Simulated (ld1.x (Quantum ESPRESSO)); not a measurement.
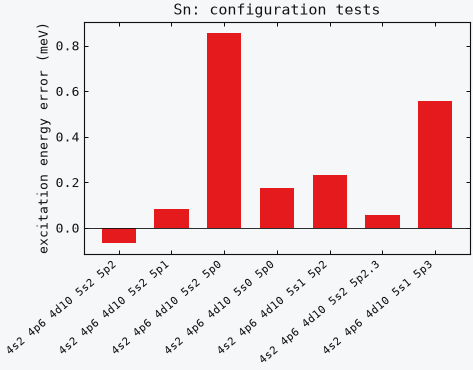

Figure 1. Errors, all-electron minus pseudo, of the energies of valence configurations relative to the unpolarised reference 4s2 4p6 4d10 5s2 5p1.5.

- Worst configuration: 4s2 4p6 4d10 5s2 5p0 (charge +2): the error is +0.9 meV on an all-electron energy of +18.67 eV relative to the reference, or 0.0046 %.
- Errors in meV: 4s2 4p6 4d10 5s2 5p2: -0.1; 4s2 4p6 4d10 5s2 5p1: +0.1; 4s2 4p6 4d10 5s2 5p0: +0.9; 4s2 4p6 4d10 5s0 5p0: +0.2; 4s2 4p6 4d10 5s1 5p2: +0.2; 4s2 4p6 4d10 5s2 5p2.3: +0.1; 4s2 4p6 4d10 5s1 5p3: +0.6.
- Configurations within 10 meV and within 50 meV: 7 and 7 of 7. No test for ghost states or cutoffs was run on this potential, so its soundness isn't shown.

**Run report: Sn, pseudopotential generation (part 1 of 2)**

- system: tin (Sn, Z = 50), core [Ar] 3d10, reference valence 4s2 4p6 4d10 5s2 5p1.5 (an ion of charge +0.5), valence charge 22.
- method: PAW potential, LDA (PZ), fully relativistic, made with ld1.x (Quantum ESPRESSO) 7.5

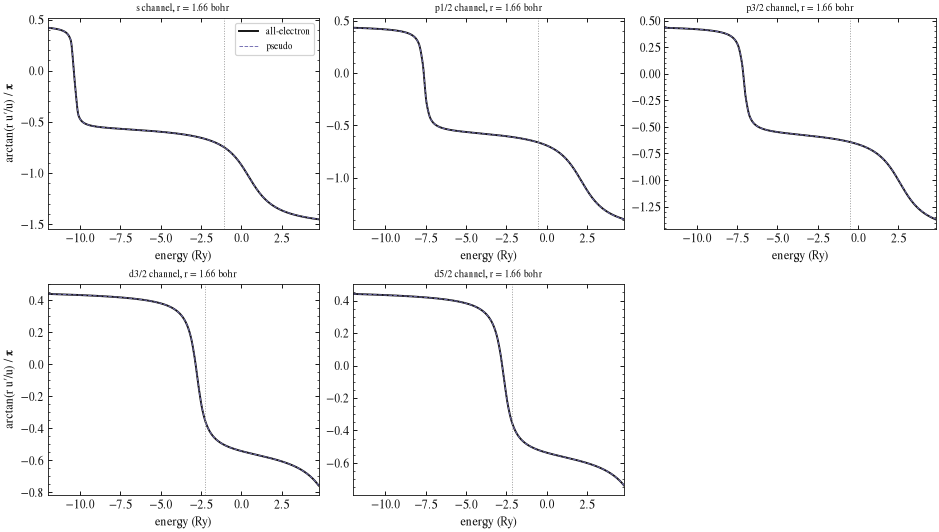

Figure 2. Unwrapped phase arctan(r u′/u) in units of π against energy, all-electron (solid) and pseudo (dashed); the pseudo phase is matched to the all-electron one at the reference energy. Here u = r R(r). The dotted line marks the reference energy of the channel.

- Range over which the phases agree within 0.05 rad: s: over the whole range drawn; p1/2: over the whole range drawn; p3/2: over the whole range drawn; d3/2: over the whole range drawn; d5/2: over the whole range drawn.
- Poles, where the radial function vanishes at the test radius: s: all-electron at -9.8 Ry, pseudo at -9.8 Ry; p1/2: all-electron at -6.8 Ry, pseudo at -6.8 Ry; p3/2: all-electron at -6.2 Ry, pseudo at -6.2 Ry; d3/2: all-electron at -1.1 Ry, pseudo at -1.1 Ry; d5/2: all-electron at -1.0 Ry, pseudo at -1.0 Ry.

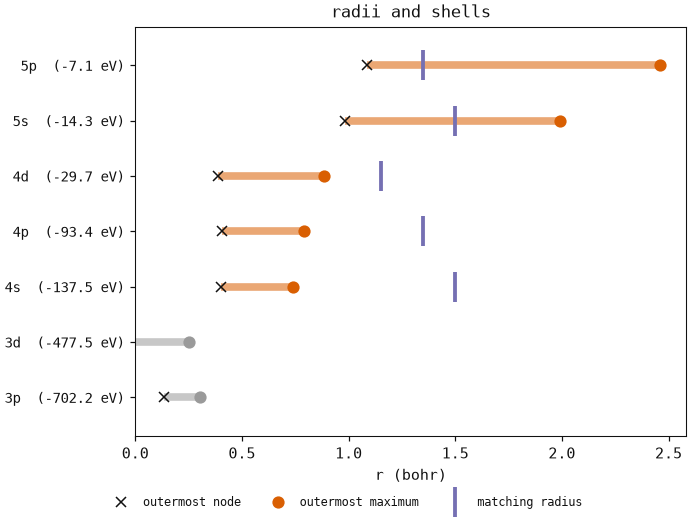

Figure 3. Outer shells of the all-electron reference atom: each bar runs from the outermost node (or the nucleus) to the outermost maximum of u(r); the tick is the radius chosen for the pseudo-wave. Shells without a tick have no pseudo-wave of their own. Levels, nodes and maxima are from ld1.x, scalar-relativistic.

- Radii against the shells: 4s: 1.50 bohr, outside the maximum; 4p: 1.35 bohr, outside the maximum; 4d: 1.15 bohr, outside the maximum; 5s: 1.50 bohr, between node and maximum; 5p: 1.35 bohr, between node and maximum.

Input and output of the run follow.

### Input
```
 &input
   title='Sn', zed=50., rel=2, dft='PZ', iswitch=3,
   config='[Kr] 4d10 5s2 5p1.5', rel_dist='average',
   nld=5, rlderiv=1.65, eminld=-12.0, emaxld=5.0, deld=0.04
 /
 &inputp
   pseudotype=3, lpaw=.true., tm=.true., lloc=-1, rcloc=1.30,
   nlcc=.false.,
   which_augfun='BESSEL', rmatch_augfun=0.90,
   file_pseudopw='Sn.UPF', file_wfcaegen='ae.wfc', file_wfcncgen='nc.wfc', file_beta='beta', file_chi='chi', file_wfcusgen='us.wfc'
 /
6
4S  1  0   2.00   0.00  1.20  1.50  0.0
5S  2  0   2.00   0.00  1.20  1.50  0.0
4P  2  1   6.00   0.00  1.20  1.35  0.0
5P  3  1   1.50   0.00  1.20  1.35  0.0
4D  3  2  10.00   0.00  1.00  1.15  0.0
4D  3  2   0.00   2.50  1.00  1.15  0.0
 &test
   configts(1)='4s2 4p6 4d10 5s2 5p1.5'
 /
```

### Input of the test run
```
 &input
   title='Sn', zed=50., rel=2, dft='PZ', iswitch=2,
   config='[Kr] 4d10 5s2 5p1.5', rel_dist='average'
 /
 &test
   file_pseudo='Sn.UPF', nconf=8,
   configts(1)='4s2 4p6 4d10 5s2 5p1.5',
   configts(2)='4s2 4p6 4d10 5s2 5p2',
   configts(3)='4s2 4p6 4d10 5s2 5p1',
   configts(4)='4s2 4p6 4d10 5s2 5p0',
   configts(5)='4s2 4p6 4d10 5s0 5p0',
   configts(6)='4s2 4p6 4d10 5s1 5p2',
   configts(7)='4s2 4p6 4d10 5s2 5p2.3',
   configts(8)='4s2 4p6 4d10 5s1 5p3'
 /
```

Launched with:
```bash
ld1.x < Sn.in > Sn.out
```

### The program's output
```
     Program LD1 v.7.5
     --------------------------- All-electron run ----------------------------

     Sn
     dirac relativistic calculation

     atomic number is 50.00
     dft =PZ   lsd =0 sic =0 latt =0  beta=0.20 tr2=1.0E-14
     Exchange-correlation= PZ
                           (   1   1   0   0   0   0   0)
     mesh =1243 r(mesh) = 100.78374 a.u. xmin = -7.00 dx = 0.01250
     1 Ry =  13.60569312 eV, c = 137.03599908

     n l j   nl                  e(Ry)          e(Ha)          e(eV)
     Spin orbit split results
     1 0 0.5 1S 1( 2.00)     -2128.8824     -1064.4412    -28964.9212
     2 0 0.5 2S 1( 2.00)      -321.5968      -160.7984     -4375.5478
     2 1 0.5 2P 1( 2.00)      -300.5814      -150.2907     -4089.6180
     2 1 1.5 2P 1( 4.00)      -283.6541      -141.8271     -3859.3108
     3 0 0.5 3S 1( 2.00)       -62.2500       -31.1250      -846.9548
     3 1 0.5 3P 1( 2.00)       -53.7007       -26.8503      -730.6349
     3 1 1.5 3P 1( 4.00)       -50.6103       -25.3051      -688.5879
     4 0 0.5 4S 1( 2.00)       -10.0960        -5.0480      -137.3628
     4 1 0.5 4P 1( 2.00)        -7.2475        -3.6237       -98.6073
     4 1 1.5 4P 1( 4.00)        -6.6849        -3.3424       -90.9527
     3 2 1.5 3D 1( 4.00)       -35.4418       -17.7209      -482.2099
     3 2 2.5 3D 1( 6.00)       -34.8031       -17.4016      -473.5208
     4 2 1.5 4D 1( 4.00)        -2.2279        -1.1140       -30.3124
     4 2 2.5 4D 1( 6.00)        -2.1507        -1.0754       -29.2624
     5 0 0.5 5S 1( 2.00)        -1.0526        -0.5263       -14.3213
     5 1 0.5 5P 1( 0.50)        -0.5450        -0.2725        -7.4147
     5 1 1.5 5P 1( 1.00)        -0.5061        -0.2531        -6.8862
     Averaged results
     1 0     1S 1( 2.00)     -2128.8824     -1064.4412    -28964.9212
     2 0     2S 1( 2.00)      -321.5968      -160.7984     -4375.5478
     2 1     2P 1( 6.00)      -289.2965      -144.6483     -3936.0799
     3 0     3S 1( 2.00)       -62.2500       -31.1250      -846.9548
     3 1     3P 1( 6.00)       -51.6404       -25.8202      -702.6035
     4 0     4S 1( 2.00)       -10.0960        -5.0480      -137.3628
     4 1     4P 1( 6.00)        -6.8724        -3.4362       -93.5042
     3 2     3D 1(10.00)       -35.0586       -17.5293      -476.9965
     4 2     4D 1(10.00)        -2.1816        -1.0908       -29.6824
     5 0     5S 1( 2.00)        -1.0526        -0.5263       -14.3213
     5 1     5P 1( 1.50)        -0.5191        -0.2595        -7.0624

     final scf error:  8.5E-16 reached in  32 iterations

     Etot =  -12347.124680 Ry,   -6173.562340 Ha, -167991.189354 eV

     Ekin =   12998.164553 Ry,    6499.082277 Ha,  176849.038077 eV
     Encl =  -29969.393789 Ry,  -14984.696895 Ha, -407754.374980 eV
     Eh   =    4943.531029 Ry,    2471.765514 Ha,   67260.166119 eV
     Exc  =    -319.426473 Ry,    -159.713237 Ha,   -4346.018570 eV

     normalization and overlap integrals

     s(1S/1S) =  1.000000  <r> =   0.0291  <r2> =    0.0011  r(max) =   0.0188
     s(2S/2S) =  1.000000  <r> =   0.1252  <r2> =    0.0185  r(max) =   0.1068
     s(2P/2P) =  1.000000  <r> =   0.1058  <r2> =    0.0138  r(max) =   0.0821
     s(2P/2P) =  1.000000  <r> =   0.1112  <r2> =    0.0151  r(max) =   0.0863
     s(3S/3S) =  1.000000  <r> =   0.3397  <r2> =    0.1320  r(max) =   0.3090
     s(3P/3P) =  1.000000  <r> =   0.3303  <r2> =    0.1268  r(max) =   0.2939
     s(3P/3P) =  1.000000  <r> =   0.3415  <r2> =    0.1354  r(max) =   0.3051
     s(4S/4S) =  1.000000  <r> =   0.8183  <r2> =    0.7586  r(max) =   0.7412
     s(4P/4P) =  1.000000  <r> =   0.8652  <r2> =    0.8566  r(max) =   0.7695
     s(4P/4P) =  1.000000  <r> =   0.8956  <r2> =    0.9178  r(max) =   0.7989
     s(3D/3D) =  1.000000  <r> =   0.3127  <r2> =    0.1162  r(max) =   0.2498
     s(3D/3D) =  1.000000  <r> =   0.3163  <r2> =    0.1187  r(max) =   0.2530
     s(4D/4D) =  1.000000  <r> =   1.0913  <r2> =    1.4178  r(max) =   0.8829
     s(4D/4D) =  1.000000  <r> =   1.1063  <r2> =    1.4579  r(max) =   0.8940
     s(5S/5S) =  1.000000  <r> =   2.3418  <r2> =    6.2420  r(max) =   1.9897
     s(5P/5P) =  1.000000  <r> =   2.9420  <r2> =    9.9924  r(max) =   2.4000
     s(5P/5P) =  1.000000  <r> =   3.0673  <r2> =   10.8565  r(max) =   2.5231

     ------------------------ End of All-electron run ------------------------

     --------------------- Generating PAW atomic setup --------------------

      Generating local potential from pseudized AE potential:
      Matching radius rcloc =   1.3000

      Local pseudo, rcloc= 1.301 Estimated cut-off energy=    14.66 Ry

      Computing core charge for PAW:

       r > 0.53 : true rho core
       r < 0.53 : rho core = a sin(br)/r    a=  61.22  b=   5.10

      Integrated core pseudo-charge :   8.11

     Fully relativistic calculation: |psi|^2

     Wfc 4S LC norm =  0.99943956 SC norm =  0.00056012 missing  0.00000033
     Speed at rcutus      0.775 a.u.,  v/c =  0.005656,  (v/c)^2 = -0.00003199

     Wfc 5S LC norm =  0.99992411 SC norm =  0.00006998 missing  0.00000591
     Speed at rcutus      1.064 a.u.,  v/c =  0.007767,  (v/c)^2 =  0.00006033

     Wfc 4P LC norm =  0.99950039 SC norm =  0.00049932 missing  0.00000029
     Speed at rcutus      0.766 a.u.,  v/c =  0.005588,  (v/c)^2 = -0.00003123

     Wfc 4P LC norm =  0.99952853 SC norm =  0.00047034 missing  0.00000113
     Speed at rcutus      0.676 a.u.,  v/c =  0.004934,  (v/c)^2 = -0.00002435

     Wfc 5P LC norm =  0.99995323 SC norm =  0.00004504 missing  0.00000173
     Speed at rcutus      0.582 a.u.,  v/c =  0.004249,  (v/c)^2 =  0.00001806

     Wfc 5P LC norm =  0.99995707 SC norm =  0.00003486 missing  0.00000807
     Speed at rcutus      0.477 a.u.,  v/c =  0.003482,  (v/c)^2 =  0.00001213

     Wfc 4D LC norm =  0.99967672 SC norm =  0.00032311 missing  0.00000017
     Speed at rcutus      2.180 a.u.,  v/c =  0.015909,  (v/c)^2 =  0.00025310

     Wfc 4D LC norm =  0.99968425 SC norm =  0.00030963 missing  0.00000612
     Speed at rcutus      2.202 a.u.,  v/c =  0.016068,  (v/c)^2 =  0.00025818
      Wfc-us  4S rcutus= 1.511  Estimated cut-off energy=    25.04 Ry
      Wfc-us  5S rcutus= 1.511  Estimated cut-off energy=    51.17 Ry
      Wfc-us  4P rcutus= 1.334  Estimated cut-off energy=    47.89 Ry
      Wfc-us  4P rcutus= 1.334  Estimated cut-off energy=    47.56 Ry
      Wfc-us  5P rcutus= 1.334  Estimated cut-off energy=    88.09 Ry
      Wfc-us  5P rcutus= 1.334  Estimated cut-off energy=    86.43 Ry
      Wfc-us  4D rcutus= 1.148  Estimated cut-off energy=    87.07 Ry
      Wfc-us  4D rcutus= 1.148  Estimated cut-off energy=    86.93 Ry
      Wfc-us  4D rcutus= 1.148  Estimated cut-off energy=   111.59 Ry
      Wfc-us  4D rcutus= 1.148  Estimated cut-off energy=   109.87 Ry

     Required augmentation: BESSEL   radius:    0.900000
     Suggested rho cutoff for augmentation: 121.15 Ry

     Estimated PAW energy = -703.664031 Ryd

     The PAW screened D coefficients
     8.03766     9.37427     0.00000     0.00000     0.00000     0.00000
     0.00000     0.00000     0.00000     0.00000
     9.37427     6.57583     0.00000     0.00000     0.00000     0.00000
     0.00000     0.00000     0.00000     0.00000
     0.00000     0.00000     0.18363     0.00000     1.42056     0.00000
     0.00000     0.00000     0.00000     0.00000
     0.00000     0.00000     0.00000     1.06895     0.00000     1.29429
     0.00000     0.00000     0.00000     0.00000
     0.00000     0.00000     1.42056     0.00000     0.42225     0.00000
     0.00000     0.00000     0.00000     0.00000
     0.00000     0.00000     0.00000     1.29429     0.00000     0.39424
     0.00000     0.00000     0.00000     0.00000
     0.00000     0.00000     0.00000     0.00000     0.00000     0.00000
    -1.22520     0.00000    -0.92169     0.00000
     0.00000     0.00000     0.00000     0.00000     0.00000     0.00000
     0.00000    -1.11320     0.00000    -0.84831
     0.00000     0.00000     0.00000     0.00000     0.00000     0.00000
    -0.92169     0.00000    -0.67539     0.00000
     0.00000     0.00000     0.00000     0.00000     0.00000     0.00000
     0.00000    -0.84831     0.00000    -0.62277

     The PAW descreened D coefficients (US)
     3.18581    -1.86711     0.00000     0.00000     0.00000     0.00000
     0.00000     0.00000     0.00000     0.00000
    -1.86711    -3.36616     0.00000     0.00000     0.00000     0.00000
     0.00000     0.00000     0.00000     0.00000
     0.00000     0.00000     0.86489     0.00000    -2.08940     0.00000
     0.00000     0.00000     0.00000     0.00000
     0.00000     0.00000     0.00000     0.32350     0.00000    -1.62541
     0.00000     0.00000     0.00000     0.00000
     0.00000     0.00000    -2.08940     0.00000    -2.15932     0.00000
     0.00000     0.00000     0.00000     0.00000
     0.00000     0.00000     0.00000    -1.62541     0.00000    -1.45541
     0.00000     0.00000     0.00000     0.00000
     0.00000     0.00000     0.00000     0.00000     0.00000     0.00000
    -0.82031     0.00000    -0.46193     0.00000
     0.00000     0.00000     0.00000     0.00000     0.00000     0.00000
     0.00000    -0.82954     0.00000    -0.46750
     0.00000     0.00000     0.00000     0.00000     0.00000     0.00000
    -0.46193     0.00000    -0.21586     0.00000
     0.00000     0.00000     0.00000     0.00000     0.00000     0.00000
     0.00000    -0.46750     0.00000    -0.21241

     ------------------- End of pseudopotential generation -------------------

     --------------------------- All-electron run ----------------------------

     Sn
     dirac relativistic calculation

     atomic number is 50.00
     dft = SLA  PZ   NOGX NOGC   lsd =0 sic =0 latt =0  beta=0.20 tr2=1.0E-14
     Exchange-correlation=  SLA  PZ   NOGX NOGC
                           (   1   1   0   0   0   0   0)
     mesh =1243 r(mesh) = 100.78374 a.u. xmin = -7.00 dx = 0.01250
     1 Ry =  13.60569312 eV, c = 137.03599908

     n l j   nl                  e(Ry)          e(Ha)          e(eV)
     Spin orbit split results
     1 0 0.5 1S 1( 2.00)     -2128.8824     -1064.4412    -28964.9212
     2 0 0.5 2S 1( 2.00)      -321.5968      -160.7984     -4375.5478
     2 1 0.5 2P 1( 2.00)      -300.5814      -150.2907     -4089.6180
     2 1 1.5 2P 1( 4.00)      -283.6541      -141.8271     -3859.3108
     3 0 0.5 3S 1( 2.00)       -62.2500       -31.1250      -846.9548
     3 1 0.5 3P 1( 2.00)       -53.7007       -26.8503      -730.6349
     3 1 1.5 3P 1( 4.00)       -50.6103       -25.3051      -688.5879
     4 0 0.5 4S 1( 2.00)       -10.0960        -5.0480      -137.3628
     4 1 0.5 4P 1( 2.00)        -7.2475        -3.6237       -98.6073
     4 1 1.5 4P 1( 4.00)        -6.6849        -3.3424       -90.9527
     3 2 1.5 3D 1( 4.00)       -35.4418       -17.7209      -482.2099
     3 2 2.5 3D 1( 6.00)       -34.8031       -17.4016      -473.5208
     4 2 1.5 4D 1( 4.00)        -2.2279        -1.1140       -30.3124
     4 2 2.5 4D 1( 6.00)        -2.1507        -1.0754       -29.2624
     5 0 0.5 5S 1( 2.00)        -1.0526        -0.5263       -14.3213
     5 1 0.5 5P 1( 0.50)        -0.5450        -0.2725        -7.4147
     5 1 1.5 5P 1( 1.00)        -0.5061        -0.2531        -6.8862
     Averaged results
     1 0     1S 1( 2.00)     -2128.8824     -1064.4412    -28964.9212
     2 0     2S 1( 2.00)      -321.5968      -160.7984     -4375.5478
     2 1     2P 1( 6.00)      -289.2965      -144.6483     -3936.0799
     3 0     3S 1( 2.00)       -62.2500       -31.1250      -846.9548
     3 1     3P 1( 6.00)       -51.6404       -25.8202      -702.6035
     4 0     4S 1( 2.00)       -10.0960        -5.0480      -137.3628
     4 1     4P 1( 6.00)        -6.8724        -3.4362       -93.5042
     3 2     3D 1(10.00)       -35.0586       -17.5293      -476.9965
     4 2     4D 1(10.00)        -2.1816        -1.0908       -29.6824
     5 0     5S 1( 2.00)        -1.0526        -0.5263       -14.3213
     5 1     5P 1( 1.50)        -0.5191        -0.2595        -7.0624

     final scf error:  8.5E-16 reached in  32 iterations

     Etot =  -12347.124680 Ry,   -6173.562340 Ha, -167991.189354 eV

     Ekin =   12998.164553 Ry,    6499.082277 Ha,  176849.038077 eV
     Encl =  -29969.393789 Ry,  -14984.696895 Ha, -407754.374980 eV
     Eh   =    4943.531029 Ry,    2471.765514 Ha,   67260.166119 eV
     Exc  =    -319.426473 Ry,    -159.713237 Ha,   -4346.018570 eV

     normalization and overlap integrals

     s(1S/1S) =  1.000000  <r> =   0.0291  <r2> =    0.0011  r(max) =   0.0188
     s(2S/2S) =  1.000000  <r> =   0.1252  <r2> =    0.0185  r(max) =   0.1068
     s(2P/2P) =  1.000000  <r> =   0.1058  <r2> =    0.0138  r(max) =   0.0821
     s(2P/2P) =  1.000000  <r> =   0.1112  <r2> =    0.0151  r(max) =   0.0863
     s(3S/3S) =  1.000000  <r> =   0.3397  <r2> =    0.1320  r(max) =   0.3090
     s(3P/3P) =  1.000000  <r> =   0.3303  <r2> =    0.1268  r(max) =   0.2939
     s(3P/3P) =  1.000000  <r> =   0.3415  <r2> =    0.1354  r(max) =   0.3051
     s(4S/4S) =  1.000000  <r> =   0.8183  <r2> =    0.7586  r(max) =   0.7412
     s(4P/4P) =  1.000000  <r> =   0.8652  <r2> =    0.8566  r(max) =   0.7695
     s(4P/4P) =  1.000000  <r> =   0.8956  <r2> =    0.9178  r(max) =   0.7989
     s(3D/3D) =  1.000000  <r> =   0.3127  <r2> =    0.1162  r(max) =   0.2498
     s(3D/3D) =  1.000000  <r> =   0.3163  <r2> =    0.1187  r(max) =   0.2530
     s(4D/4D) =  1.000000  <r> =   1.0913  <r2> =    1.4178  r(max) =   0.8829
     s(4D/4D) =  1.000000  <r> =   1.1063  <r2> =    1.4579  r(max) =   0.8940
     s(5S/5S) =  1.000000  <r> =   2.3418  <r2> =    6.2420  r(max) =   1.9897
     s(5P/5P) =  1.000000  <r> =   2.9420  <r2> =    9.9924  r(max) =   2.4000
     s(5P/5P) =  1.000000  <r> =   3.0673  <r2> =   10.8565  r(max) =   2.5231

     ------------------------ End of All-electron run ------------------------

     Computing logarithmic derivative in   1.65988
     Computing logarithmic derivative in   1.65988
     Computing the partial wave expansion
     R is outside the sphere for l=    0 j= 0.50
     R is outside the sphere for l=    0 j= 0.50
     R is outside the sphere for l=    1 j= 0.50
     R is outside the sphere for l=    1 j= 0.50
     R is outside the sphere for l=    1 j= 1.50
     R is outside the sphere for l=    1 j= 1.50
     R is outside the sphere for l=    2 j= 1.50
     R is outside the sphere for l=    2 j= 1.50
     R is outside the sphere for l=    2 j= 2.50
     R is outside the sphere for l=    2 j= 2.50

     ---------------------- Testing the pseudopotential ----------------------

     Sn
     dirac relativistic calculation

     atomic number is 50.00   valence charge is 22.00
     dft = SLA  PZ   NOGX NOGC   lsd =0 sic =0 latt =0  beta=0.20 tr2=1.0E-14
     mesh =1243 r(mesh) = 100.78374 xmin = -7.00 dx = 0.01250

     n l  j  nl             e AE (Ry)       e PS (Ry)    De AE-PS (Ry)
     1 0 0.5 4S   1( 2.00)      -10.09598      -10.09601        0.00003
     2 1 0.5 4P   1( 2.00)       -7.24750       -7.24753        0.00003
     2 1 1.5 4P   1( 4.00)       -6.68490       -6.68493        0.00003
     3 2 1.5 4D   1( 4.00)       -2.22792       -2.22794        0.00002
     3 2 2.5 4D   1( 6.00)       -2.15075       -2.15080        0.00006
     2 0 0.5 5S   1( 2.00)       -1.05260       -1.05261        0.00001
     3 1 0.5 5P   1( 0.50)       -0.54497       -0.54495       -0.00002
     3 1 1.5 5P   1( 1.00)       -0.50613       -0.50613       -0.00000

     eps = 3.9E-15  iter =  4

     Etot =  -12347.124680 Ry,   -6173.562340 Ha, -167991.189354 eV
     Etotps =  -703.664174 Ry,    -351.832087 Ha,   -9573.838810 eV

     Ekin =     568.776686 Ry,     284.388343 Ha,    7738.601039 eV
     Encl =   -1307.362227 Ry,    -653.681113 Ha,  -17787.569258 eV
     Ehrt =     354.347869 Ry,     177.173934 Ha,    4821.148361 eV
     Ecxc =    -319.426501 Ry,    -159.713251 Ha,   -4346.018951 eV

     ---------------------- End of pseudopotential test ----------------------
```

(Continued in part 2.) Outcome of the run: generated.

Cost: the run behind this took 2.8 s of wall time on one thread (processor not recorded).
